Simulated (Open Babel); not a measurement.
## CH6F2Si2: conformers calculation

- system: CH6F2Si2
- method: MMFF94 (Open Babel 3.2.1)

The geometry comes from this level: PBE0-D4/def2-TZVP.

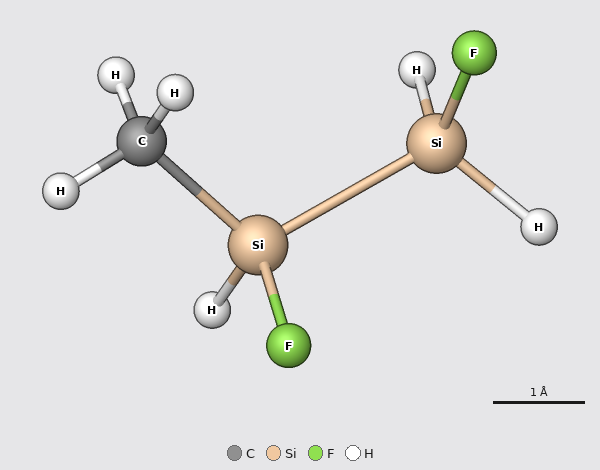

*The structure as given in the input (ball-and-stick view, seen at a tilt).*

### Input file (geom.xyz)
```
11

C     -1.088300    -0.495600     1.270300
Si     0.522000    -0.569100     0.346700
F      1.718800    -0.174200     1.347000
Si     0.558300     0.888400    -1.499900
F     -0.005000     2.330700    -1.062900
H     -1.908600    -0.813100     0.620500
H     -1.298900     0.520000     1.612100
H     -1.065900    -1.157900     2.139000
H      0.795200    -1.952900    -0.133600
H      1.924500     1.080500    -2.052300
H     -0.327000     0.370200    -2.579000
```

Hardware: 1 thread of AMD EPYC (Zen 5), 128 GiB of memory available, shared host.

Command:
```bash
obabel geom.xyz -oxyz -O out.xyz --confab --conf 10000 --ecutoff 10 --rcutoff 0.2 --verbose
```

### Output
```
**Starting Confab 1.1.0
**To support, cite Journal of Cheminformatics, 2011, 3, 8.
..Input format = xyz
..Output format = xyz
..RMSD cutoff = 0.2
..Energy cutoff = 10
..Conformer cutoff = 10000
..Write input conformation? False
..Verbose? True

**Molecule 1
..title = geom.xyz
..number of rotatable bonds = 1
....rotor 1 from 4 to 2 has 3 values
..tot conformations = 3
..tot confs tested = 3
..below energy threshold = 3
....tree size = 10 confs = 3
....new tree size = 10 confs = 3
..generated 3 conformers

0 molecules converted
```

### Key numbers

| quantity | value |
| --- | --- |
| outcome | converged |
| peak memory | 0.071 GiB |

The Open Babel run behind this (11 atoms in its input) took 0.02 s on one thread of AMD EPYC 9R45 (Zen 5). The machine was shared, so the time is rough.
